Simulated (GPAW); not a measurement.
# Eigenchannels: B chain with one Au atom in line

The transmission of a B chain with one Au atom in line is taken apart here into eigenchannels, independent ways through the junction (PBE in GPAW, DZP basis). They are numbered by size at each energy, so that one number can stand for different waves at different energies. The atoms stand where they were built, without relaxation. Spin–orbit coupling is left out. Both spins are treated alike.

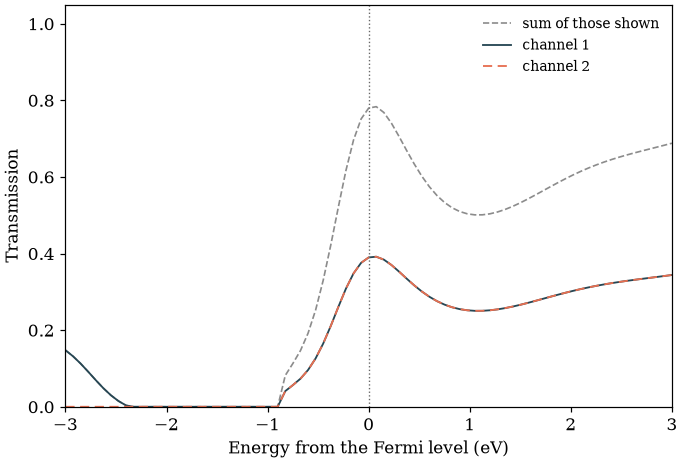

At the Fermi level channel 1, channel 2 and channel 3 pass 0.39, 0.39 and 0.00 of an electron wave for each spin. In this window channel 2 passes more than a tenth only from −0.53 eV on. The leads are straight, evenly spaced chains, which a free chain of such atoms needn't be.

Unless a measurement is named, the values are calculated.

The run (GPAW, transmission, PBE, LCAO, B12Au, 13 atoms, k-mesh 1×1×4, basis dzp, transverse mesh 1×1) took 22 s on 1 thread of AMD EPYC 9R45 (Zen 5), shared host.
